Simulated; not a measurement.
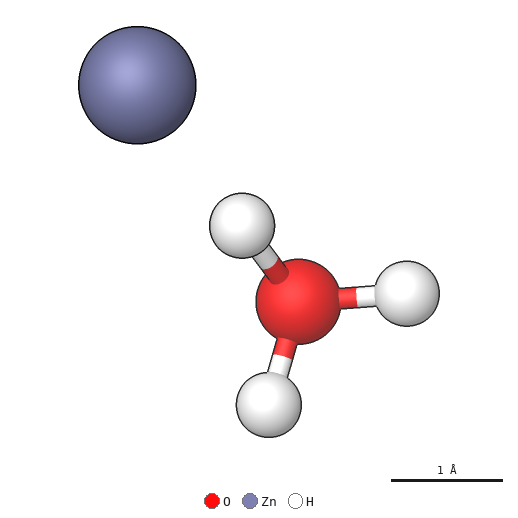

The species has charge +1 and is a spin singlet. Computed geometry: PBE-D4/def2-SVP optimisation. No frequency run is at hand to confirm it as a minimum.

**What is the molecular formula?**

H₃OZn⁺, 5 atoms: 3 hydrogen, 1 oxygen and 1 zinc. Judged by distances it falls into 2 fragments: H3O, Zn.

**How many bonds of each kind are drawn?**

3 O–H. Sticks follow a distance rule.

Time and hardware: the run behind this (5 atoms in its input) needed 11 s of wall time on 2 threads of Arm Neoverse V1. The host was shared, so the time is rough. The program was a development build.
